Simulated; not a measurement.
# Emission and its phonon sideband, S = 45.1

A model of a colour centre with displaced harmonic modes; the modes are chosen for illustration and stand for no material. The left panel shows one vibration and how strongly an electronic transition excites it, the right one the spectrum that follows at 4 K. The transition without any vibration lies at 2.621 eV (dashed).

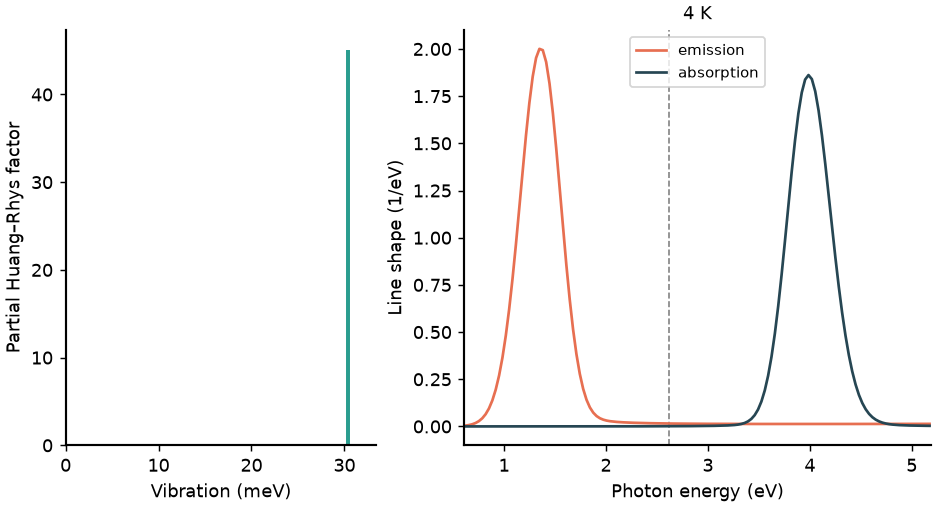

The Huang–Rhys factor is 45.10, the mean number of quanta that the transition leaves behind at low temperature, and the relaxation energy 1.37 eV. At absolute zero the zero-phonon line has a share exp(−45.10) = 2.6 × 10⁻²⁰ of the line shape, before the factor of the photon energy that emission and absorption add, so the spectrum is all sideband. Emission peaks at 1.347 eV and absorption at 3.987 eV, on either side of the zero-phonon line.

Values given without a source come from calculations.

Measured cost: 1.3 s on 1 thread of Arm Neoverse N1, shared host (sum-sidebands (post-processing)).
